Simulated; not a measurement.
Run report: C2H5FO2Si, molecular dynamics (part 1 of 3)

System: C2H5FO2Si.
Method: RKS B3LYP-D4/def2-SVP.

It belongs to a series of runs on one base structure; here: dynamics from the highest image of the converged band. Figures and captions count atoms from 1; the log counts them from 0 in places.

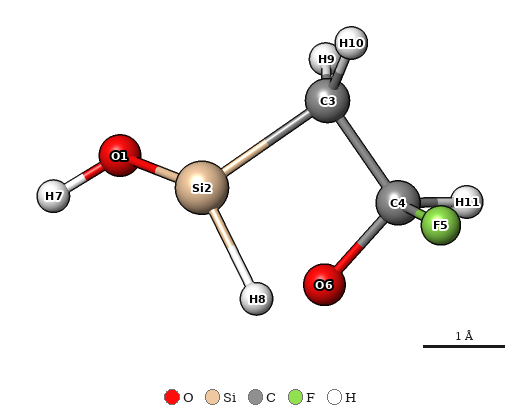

Figure 1. The input geometry (ball-and-stick view, seen at a tilt; atoms are numbered from 1 in the order of the input).

### Input file
```yaml
crystal:
  periodic: [false, false, false]
  atoms:
    - { symbol: O, position_ang: [-0.280669, -2.325496, -0.537567] }
    - { symbol: Si, position_ang: [0.207672, -0.779561, -0.92217] }
    - { symbol: C, position_ang: [0.794363, 0.050034, 0.679205] }
    - { symbol: C, position_ang: [-0.242028, 1.170432, 0.479574] }
    - { symbol: F, position_ang: [0.354463, 2.269721, -0.101972] }
    - { symbol: O, position_ang: [-1.175319, 0.60366, -0.416203] }
    - { symbol: H, position_ang: [-0.6242, -2.848037, -1.274265] }
    - { symbol: H, position_ang: [-0.540986, 0.455637, -1.602603] }
    - { symbol: H, position_ang: [0.515911, -0.593143, 1.528935] }
    - { symbol: H, position_ang: [1.825943, 0.405134, 0.80758] }
    - { symbol: H, position_ang: [-0.769849, 1.534519, 1.379886] }
basis:
  gaussian: { orbitals: def2-SVP }
hamiltonian:
  xc: b3lyp
  dispersion: d4
md:
  timestep: 0.5
  n_steps: 169
  ensemble: nve
  temperature: 300.0
  initial_velocities: maxwell_boltzmann
  seed: 3047
```

Run on 2 threads of Arm Neoverse V1, 24 GiB of memory available, shared host.

Launch command:
```bash
dft run input.yaml --threads 2 --pin off --max-ram 3072MiB --backend cpu --events-out ev --progress --plain --runs-dir out
```

### Output
```
Engine: dft, aarch64-unknown-linux-gnu
Functional definition: B3LYP
  parameter a0 = 0.2
  parameter ax = 0.72
  parameter ac = 0.81
  exchange = (1 - a0 - ax)*slater_x + ax*b88_x + a0*exact_x
  correlation = (1 - ac)*vwn_rpa_c + ac*lyp_c
1198 factors; integrals over basis functions are off by at most 3.4e-4 eV
mean field evaluation 1: about -16823.1246 eV, gradient 7.3e1 eV
mean field evaluation 2: about -16798.7370 eV, gradient 1.3e2 eV
mean field evaluation 4: about -16833.5343 eV, gradient 1.0e1 eV
mean field evaluation 8: about -16833.7565 eV, gradient 1.9e-1 eV
mean field evaluation 16: about -16833.7566 eV, gradient 1.7e-5 eV
mean field -16833.75655021 eV, -618.6291428903 hartree, gradient 1.7e-5 eV, S^2 0.000000; 0 other end points of the search recorded, 0 dependent functions left out
the calculation of the forces begins
reference -16833.75677686 eV, -618.6291512195 hartree; 28, 28 occupied and 85, 85 virtual orbitals, 1198 factors
md step     0: t =     0.00 fs  T =   300.0 K  F+E_penalty+E_count = -16834.12859937 eV  E_kin = 0.349002 eV  conserved = -16833.77959737 eV  (28 SCF iters)
these checks for a lower state are left out or cut short: starts, cluster_reference, orbital_swaps, neighbouring_geometries, increment
1198 factors; integrals over basis functions are off by at most 3.3e-4 eV
mean field -16833.74889734 eV, -618.6288616526 hartree, gradient 6.3e-6 eV, S^2 0.000000; 0 other end points of the search recorded, 0 dependent functions left out
the calculation of the forces begins
reference -16833.74912394 eV, -618.6288699797 hartree; 28, 28 occupied and 85, 85 virtual orbitals, 1198 factors
md step     1: t =     0.50 fs  T =   293.4 K  F+E_penalty+E_count = -16834.12066452 eV  E_kin = 0.341334 eV  conserved = -16833.77933040 eV  (31 SCF iters, 3 dispersion substeps)
[... from here on the SCF iterations and repeated set-up lines of each step are left out, up to the last step ...]
md step     2: t =     1.00 fs  T =   276.7 K  F+E_penalty+E_count = -16834.10078585 eV  E_kin = 0.321935 eV  conserved = -16833.77885107 eV  (31 SCF iters, 3 dispersion substeps)
md step     3: t =     1.50 fs  T =   256.0 K  F+E_penalty+E_count = -16834.07612425 eV  E_kin = 0.297780 eV  conserved = -16833.77834464 eV  (31 SCF iters, 3 dispersion substeps)
md step     4: t =     2.00 fs  T =   237.6 K  F+E_penalty+E_count = -16834.05441166 eV  E_kin = 0.276432 eV  conserved = -16833.77797998 eV  (31 SCF iters, 3 dispersion substeps)
md step     5: t =     2.50 fs  T =   226.5 K  F+E_penalty+E_count = -16834.04133408 eV  E_kin = 0.263499 eV  conserved = -16833.77783540 eV  (31 SCF iters, 3 dispersion substeps)
md step     6: t =     3.00 fs  T =   224.7 K  F+E_penalty+E_count = -16834.03927449 eV  E_kin = 0.261397 eV  conserved = -16833.77787752 eV  (31 SCF iters, 3 dispersion substeps)
md step     7: t =     3.50 fs  T =   231.9 K  F+E_penalty+E_count = -16834.04773586 eV  E_kin = 0.269725 eV  conserved = -16833.77801102 eV  (30 SCF iters, 3 dispersion substeps)
md step     8: t =     4.00 fs  T =   246.3 K  F+E_penalty+E_count = -16834.06474166 eV  E_kin = 0.286588 eV  conserved = -16833.77815363 eV  (31 SCF iters, 3 dispersion substeps)
md step     9: t =     4.50 fs  T =   266.4 K  F+E_penalty+E_count = -16834.08813545 eV  E_kin = 0.309865 eV  conserved = -16833.77827028 eV  (31 SCF iters, 3 dispersion substeps)
md step    10: t =     5.00 fs  T =   290.4 K  F+E_penalty+E_count = -16834.11621458 eV  E_kin = 0.337853 eV  conserved = -16833.77836178 eV  (31 SCF iters, 3 dispersion substeps)
md step    11: t =     5.50 fs  T =   317.6 K  F+E_penalty+E_count = -16834.14784797 eV  E_kin = 0.369419 eV  conserved = -16833.77842866 eV  (31 SCF iters, 3 dispersion substeps)
md step    12: t =     6.00 fs  T =   347.4 K  F+E_penalty+E_count = -16834.18257037 eV  E_kin = 0.404116 eV  conserved = -16833.77845414 eV  (31 SCF iters, 3 dispersion substeps)
md step    13: t =     6.50 fs  T =   380.3 K  F+E_penalty+E_count = -16834.22090100 eV  E_kin = 0.442474 eV  conserved = -16833.77842705 eV  (28 SCF iters, 3 dispersion substeps)
md step    14: t =     7.00 fs  T =   417.9 K  F+E_penalty+E_count = -16834.26451655 eV  E_kin = 0.486109 eV  conserved = -16833.77840772 eV  (28 SCF iters, 3 dispersion substeps)
md step    15: t =     7.50 fs  T =   461.3 K  F+E_penalty+E_count = -16834.31527545 eV  E_kin = 0.536691 eV  conserved = -16833.77858434 eV  (28 SCF iters, 3 dispersion substeps)
md step    16: t =     8.00 fs  T =   509.8 K  F+E_penalty+E_count = -16834.37226336 eV  E_kin = 0.593068 eV  conserved = -16833.77919532 eV  (28 SCF iters, 3 dispersion substeps)
md step    17: t =     8.50 fs  T =   557.1 K  F+E_penalty+E_count = -16834.42825020 eV  E_kin = 0.648046 eV  conserved = -16833.78020394 eV  (28 SCF iters, 3 dispersion substeps)
md step    18: t =     9.00 fs  T =   593.2 K  F+E_penalty+E_count = -16834.47095599 eV  E_kin = 0.690039 eV  conserved = -16833.78091650 eV  (28 SCF iters, 3 dispersion substeps)
md step    19: t =     9.50 fs  T =   613.5 K  F+E_penalty+E_count = -16834.49399563 eV  E_kin = 0.713754 eV  conserved = -16833.78024116 eV  (27 SCF iters, 3 dispersion substeps)
md step    20: t =    10.00 fs  T =   630.1 K  F+E_penalty+E_count = -16834.51108173 eV  E_kin = 0.732980 eV  conserved = -16833.77810144 eV  (27 SCF iters, 3 dispersion substeps)
md step    21: t =    10.50 fs  T =   668.3 K  F+E_penalty+E_count = -16834.55405876 eV  E_kin = 0.777481 eV  conserved = -16833.77657763 eV  (27 SCF iters, 3 dispersion substeps)
md step    22: t =    11.00 fs  T =   743.9 K  F+E_penalty+E_count = -16834.64334912 eV  E_kin = 0.865457 eV  conserved = -16833.77789196 eV  (27 SCF iters, 3 dispersion substeps)
md step    23: t =    11.50 fs  T =   840.8 K  F+E_penalty+E_count = -16834.75927531 eV  E_kin = 0.978118 eV  conserved = -16833.78115720 eV  (26 SCF iters, 3 dispersion substeps)
md step    24: t =    12.00 fs  T =   920.8 K  F+E_penalty+E_count = -16834.85472221 eV  E_kin = 1.071183 eV  conserved = -16833.78353938 eV  (26 SCF iters, 3 dispersion substeps)
md step    25: t =    12.50 fs  T =   954.5 K  F+E_penalty+E_count = -16834.89413623 eV  E_kin = 1.110441 eV  conserved = -16833.78369523 eV  (26 SCF iters, 3 dispersion substeps)
md step    26: t =    13.00 fs  T =   938.4 K  F+E_penalty+E_count = -16834.87389845 eV  E_kin = 1.091642 eV  conserved = -16833.78225633 eV  (26 SCF iters, 3 dispersion substeps)
md step    27: t =    13.50 fs  T =   889.3 K  F+E_penalty+E_count = -16834.81487264 eV  E_kin = 1.034517 eV  conserved = -16833.78035539 eV  (27 SCF iters, 3 dispersion substeps)
md step    28: t =    14.00 fs  T =   831.5 K  F+E_penalty+E_count = -16834.74608214 eV  E_kin = 0.967348 eV  conserved = -16833.77873399 eV  (26 SCF iters, 3 dispersion substeps)
md step    29: t =    14.50 fs  T =   786.9 K  F+E_penalty+E_count = -16834.69307144 eV  E_kin = 0.915387 eV  conserved = -16833.77768466 eV  (30 SCF iters, 3 dispersion substeps)
md step    30: t =    15.00 fs  T =   769.8 K  F+E_penalty+E_count = -16834.67281157 eV  E_kin = 0.895562 eV  conserved = -16833.77724916 eV  (30 SCF iters, 3 dispersion substeps)
md step    31: t =    15.50 fs  T =   786.7 K  F+E_penalty+E_count = -16834.69262595 eV  E_kin = 0.915252 eV  conserved = -16833.77737421 eV  (30 SCF iters, 3 dispersion substeps)
md step    32: t =    16.00 fs  T =   836.3 K  F+E_penalty+E_count = -16834.75084412 eV  E_kin = 0.972863 eV  conserved = -16833.77798115 eV  (30 SCF iters, 3 dispersion substeps)
md step    33: t =    16.50 fs  T =   910.3 K  F+E_penalty+E_count = -16834.83801962 eV  E_kin = 1.059037 eV  conserved = -16833.77898261 eV  (30 SCF iters, 3 dispersion substeps)
md step    34: t =    17.00 fs  T =   995.5 K  F+E_penalty+E_count = -16834.93838117 eV  E_kin = 1.158110 eV  conserved = -16833.78027089 eV  (30 SCF iters, 3 dispersion substeps)
md step    35: t =    17.50 fs  T =  1074.5 K  F+E_penalty+E_count = -16835.03170778 eV  E_kin = 1.250036 eV  conserved = -16833.78167129 eV  (30 SCF iters, 3 dispersion substeps)
md step    36: t =    18.00 fs  T =  1129.1 K  F+E_penalty+E_count = -16835.09634774 eV  E_kin = 1.313518 eV  conserved = -16833.78282975 eV  (30 SCF iters, 3 dispersion substeps)
md step    37: t =    18.50 fs  T =  1144.9 K  F+E_penalty+E_count = -16835.11499673 eV  E_kin = 1.331945 eV  conserved = -16833.78305128 eV  (27 SCF iters, 3 dispersion substeps)
md step    38: t =    19.00 fs  T =  1120.6 K  F+E_penalty+E_count = -16835.08512615 eV  E_kin = 1.303682 eV  conserved = -16833.78144428 eV  (27 SCF iters, 3 dispersion substeps)
md step    39: t =    19.50 fs  T =  1076.9 K  F+E_penalty+E_count = -16835.03081753 eV  E_kin = 1.252752 eV  conserved = -16833.77806578 eV  (28 SCF iters, 3 dispersion substeps)
md step    40: t =    20.00 fs  T =  1052.4 K  F+E_penalty+E_count = -16834.99958465 eV  E_kin = 1.224262 eV  conserved = -16833.77532292 eV  (27 SCF iters, 3 dispersion substeps)
md step    41: t =    20.50 fs  T =  1076.1 K  F+E_penalty+E_count = -16835.02808325 eV  E_kin = 1.251873 eV  conserved = -16833.77621020 eV  (26 SCF iters, 3 dispersion substeps)
md step    42: t =    21.00 fs  T =  1137.1 K  F+E_penalty+E_count = -16835.10295818 eV  E_kin = 1.322872 eV  conserved = -16833.78008625 eV  (29 SCF iters, 3 dispersion substeps)
md step    43: t =    21.50 fs  T =  1191.8 K  F+E_penalty+E_count = -16835.16983017 eV  E_kin = 1.386491 eV  conserved = -16833.78333924 eV  (30 SCF iters, 3 dispersion substeps)
md step    44: t =    22.00 fs  T =  1201.6 K  F+E_penalty+E_count = -16835.18179561 eV  E_kin = 1.397860 eV  conserved = -16833.78393521 eV  (30 SCF iters, 3 dispersion substeps)
md step    45: t =    22.50 fs  T =  1157.7 K  F+E_penalty+E_count = -16835.12924944 eV  E_kin = 1.346760 eV  conserved = -16833.78248953 eV  (30 SCF iters, 3 dispersion substeps)
md step    46: t =    23.00 fs  T =  1077.0 K  F+E_penalty+E_count = -16835.03330760 eV  E_kin = 1.252911 eV  conserved = -16833.78039668 eV  (30 SCF iters, 3 dispersion substeps)
md step    47: t =    23.50 fs  T =   986.4 K  F+E_penalty+E_count = -16834.92607348 eV  E_kin = 1.147497 eV  conserved = -16833.77857667 eV  (30 SCF iters, 3 dispersion substeps)
md step    48: t =    24.00 fs  T =   910.3 K  F+E_penalty+E_count = -16834.83634369 eV  E_kin = 1.058971 eV  conserved = -16833.77737315 eV  (30 SCF iters, 3 dispersion substeps)
md step    49: t =    24.50 fs  T =   865.5 K  F+E_penalty+E_count = -16834.78363157 eV  E_kin = 1.006817 eV  conserved = -16833.77681500 eV  (30 SCF iters, 3 dispersion substeps)
md step    50: t =    25.00 fs  T =   859.9 K  F+E_penalty+E_count = -16834.77720207 eV  E_kin = 1.000375 eV  conserved = -16833.77682702 eV  (30 SCF iters, 3 dispersion substeps)
md step    51: t =    25.50 fs  T =   893.7 K  F+E_penalty+E_count = -16834.81700141 eV  E_kin = 1.039666 eV  conserved = -16833.77733532 eV  (30 SCF iters, 3 dispersion substeps)
md step    52: t =    26.00 fs  T =   959.7 K  F+E_penalty+E_count = -16834.89478145 eV  E_kin = 1.116475 eV  conserved = -16833.77830670 eV  (30 SCF iters, 3 dispersion substeps)
md step    53: t =    26.50 fs  T =  1044.4 K  F+E_penalty+E_count = -16834.99475989 eV  E_kin = 1.215022 eV  conserved = -16833.77973812 eV  (30 SCF iters, 3 dispersion substeps)
md step    54: t =    27.00 fs  T =  1128.2 K  F+E_penalty+E_count = -16835.09404214 eV  E_kin = 1.312488 eV  conserved = -16833.78155455 eV  (29 SCF iters, 3 dispersion substeps)
md step    55: t =    27.50 fs  T =  1187.2 K  F+E_penalty+E_count = -16835.16446699 eV  E_kin = 1.381118 eV  conserved = -16833.78334867 eV  (30 SCF iters, 3 dispersion substeps)
md step    56: t =    28.00 fs  T =  1199.7 K  F+E_penalty+E_count = -16835.17967415 eV  E_kin = 1.395607 eV  conserved = -16833.78406685 eV  (30 SCF iters, 3 dispersion substeps)
md step    57: t =    28.50 fs  T =  1159.4 K  F+E_penalty+E_count = -16835.13110492 eV  E_kin = 1.348781 eV  conserved = -16833.78232382 eV  (29 SCF iters, 3 dispersion substeps)
md step    58: t =    29.00 fs  T =  1090.3 K  F+E_penalty+E_count = -16835.04657003 eV  E_kin = 1.268337 eV  conserved = -16833.77823277 eV  (28 SCF iters, 3 dispersion substeps)
md step    59: t =    29.50 fs  T =  1040.5 K  F+E_penalty+E_count = -16834.98551482 eV  E_kin = 1.210482 eV  conserved = -16833.77503319 eV  (30 SCF iters, 3 dispersion substeps)
md step    60: t =    30.00 fs  T =  1046.1 K  F+E_penalty+E_count = -16834.99305231 eV  E_kin = 1.217022 eV  conserved = -16833.77603039 eV  (29 SCF iters, 3 dispersion substeps)
md step    61: t =    30.50 fs  T =  1096.9 K  F+E_penalty+E_count = -16835.05598396 eV  E_kin = 1.276113 eV  conserved = -16833.77987081 eV  (30 SCF iters, 3 dispersion substeps)
md step    62: t =    31.00 fs  T =  1149.7 K  F+E_penalty+E_count = -16835.12022405 eV  E_kin = 1.337473 eV  conserved = -16833.78275068 eV  (30 SCF iters, 3 dispersion substeps)
md step    63: t =    31.50 fs  T =  1168.5 K  F+E_penalty+E_count = -16835.14258422 eV  E_kin = 1.359400 eV  conserved = -16833.78318393 eV  (30 SCF iters, 3 dispersion substeps)
md step    64: t =    32.00 fs  T =  1145.2 K  F+E_penalty+E_count = -16835.11433697 eV  E_kin = 1.332308 eV  conserved = -16833.78202918 eV  (30 SCF iters, 3 dispersion substeps)
md step    65: t =    32.50 fs  T =  1092.4 K  F+E_penalty+E_count = -16835.05132580 eV  E_kin = 1.270876 eV  conserved = -16833.78045029 eV  (30 SCF iters, 3 dispersion substeps)
md step    66: t =    33.00 fs  T =  1029.9 K  F+E_penalty+E_count = -16834.97720522 eV  E_kin = 1.198134 eV  conserved = -16833.77907088 eV  (30 SCF iters, 3 dispersion substeps)
md step    67: t =    33.50 fs  T =   975.9 K  F+E_penalty+E_count = -16834.91342063 eV  E_kin = 1.135332 eV  conserved = -16833.77808894 eV  (31 SCF iters, 3 dispersion substeps)
md step    68: t =    34.00 fs  T =   943.8 K  F+E_penalty+E_count = -16834.87554147 eV  E_kin = 1.098017 eV  conserved = -16833.77752424 eV  (31 SCF iters, 3 dispersion substeps)
md step    69: t =    34.50 fs  T =   941.4 K  F+E_penalty+E_count = -16834.87255345 eV  E_kin = 1.095186 eV  conserved = -16833.77736725 eV  (31 SCF iters, 3 dispersion substeps)
md step    70: t =    35.00 fs  T =   970.6 K  F+E_penalty+E_count = -16834.90679967 eV  E_kin = 1.129143 eV  conserved = -16833.77765651 eV  (31 SCF iters, 3 dispersion substeps)
md step    71: t =    35.50 fs  T =  1027.1 K  F+E_penalty+E_count = -16834.97333405 eV  E_kin = 1.194827 eV  conserved = -16833.77850751 eV  (30 SCF iters, 3 dispersion substeps)
md step    72: t =    36.00 fs  T =  1098.8 K  F+E_penalty+E_count = -16835.05833592 eV  E_kin = 1.278297 eV  conserved = -16833.78003924 eV  (30 SCF iters, 3 dispersion substeps)
md step    73: t =    36.50 fs  T =  1165.5 K  F+E_penalty+E_count = -16835.13791758 eV  E_kin = 1.355826 eV  conserved = -16833.78209170 eV  (30 SCF iters, 3 dispersion substeps)
md step    74: t =    37.00 fs  T =  1201.6 K  F+E_penalty+E_count = -16835.18166594 eV  E_kin = 1.397914 eV  conserved = -16833.78375211 eV  (30 SCF iters, 3 dispersion substeps)
md step    75: t =    37.50 fs  T =  1189.7 K  F+E_penalty+E_count = -16835.16728146 eV  E_kin = 1.383999 eV  conserved = -16833.78328264 eV  (30 SCF iters, 3 dispersion substeps)
md step    76: t =    38.00 fs  T =  1139.3 K  F+E_penalty+E_count = -16835.10519595 eV  E_kin = 1.325430 eV  conserved = -16833.77976631 eV  (30 SCF iters, 3 dispersion substeps)
md step    77: t =    38.50 fs  T =  1093.5 K  F+E_penalty+E_count = -16835.04803674 eV  E_kin = 1.272158 eV  conserved = -16833.77587904 eV  (28 SCF iters, 3 dispersion substeps)
md step    78: t =    39.00 fs  T =  1095.5 K  F+E_penalty+E_count = -16835.05059916 eV  E_kin = 1.274454 eV  conserved = -16833.77614536 eV  (29 SCF iters, 3 dispersion substeps)
md step    79: t =    39.50 fs  T =  1142.4 K  F+E_penalty+E_count = -16835.10924871 eV  E_kin = 1.328967 eV  conserved = -16833.78028128 eV  (30 SCF iters, 3 dispersion substeps)
md step    80: t =    40.00 fs  T =  1188.0 K  F+E_penalty+E_count = -16835.16566061 eV  E_kin = 1.382068 eV  conserved = -16833.78359253 eV  (30 SCF iters, 3 dispersion substeps)
md step    81: t =    40.50 fs  T =  1191.7 K  F+E_penalty+E_count = -16835.17003198 eV  E_kin = 1.386366 eV  conserved = -16833.78366617 eV  (30 SCF iters, 3 dispersion substeps)
md step    82: t =    41.00 fs  T =  1148.5 K  F+E_penalty+E_count = -16835.11779941 eV  E_kin = 1.336142 eV  conserved = -16833.78165749 eV  (29 SCF iters, 3 dispersion substeps)
md step    83: t =    41.50 fs  T =  1080.6 K  F+E_penalty+E_count = -16835.03655467 eV  E_kin = 1.257105 eV  conserved = -16833.77944963 eV  (30 SCF iters, 3 dispersion substeps)
md step    84: t =    42.00 fs  T =  1015.2 K  F+E_penalty+E_count = -16834.95905731 eV  E_kin = 1.181024 eV  conserved = -16833.77803335 eV  (30 SCF iters, 3 dispersion substeps)
md step    85: t =    42.50 fs  T =   971.2 K  F+E_penalty+E_count = -16834.90738987 eV  E_kin = 1.129876 eV  conserved = -16833.77751426 eV  (31 SCF iters, 3 dispersion substeps)
md step    86: t =    43.00 fs  T =   956.4 K  F+E_penalty+E_count = -16834.89022303 eV  E_kin = 1.112638 eV  conserved = -16833.77758531 eV  (31 SCF iters, 3 dispersion substeps)
md step    87: t =    43.50 fs  T =   970.4 K  F+E_penalty+E_count = -16834.90679015 eV  E_kin = 1.128859 eV  conserved = -16833.77793136 eV  (31 SCF iters, 3 dispersion substeps)
md step    88: t =    44.00 fs  T =  1008.3 K  F+E_penalty+E_count = -16834.95144330 eV  E_kin = 1.172995 eV  conserved = -16833.77844858 eV  (31 SCF iters, 3 dispersion substeps)
md step    89: t =    44.50 fs  T =  1062.5 K  F+E_penalty+E_count = -16835.01533331 eV  E_kin = 1.236066 eV  conserved = -16833.77926769 eV  (31 SCF iters, 3 dispersion substeps)
md step    90: t =    45.00 fs  T =  1121.1 K  F+E_penalty+E_count = -16835.08479537 eV  E_kin = 1.304207 eV  conserved = -16833.78058879 eV  (26 SCF iters, 3 dispersion substeps)
md step    91: t =    45.50 fs  T =  1166.2 K  F+E_penalty+E_count = -16835.13902277 eV  E_kin = 1.356699 eV  conserved = -16833.78232328 eV  (27 SCF iters, 3 dispersion substeps)
```

Time and hardware: the B3LYP-D4/def2-SVP dynamics run behind this (11 atoms in its input) took 8.4 min (wall time) on 2 threads of Arm Neoverse V1. The machine was shared, so the time is rough. The program was a development build.
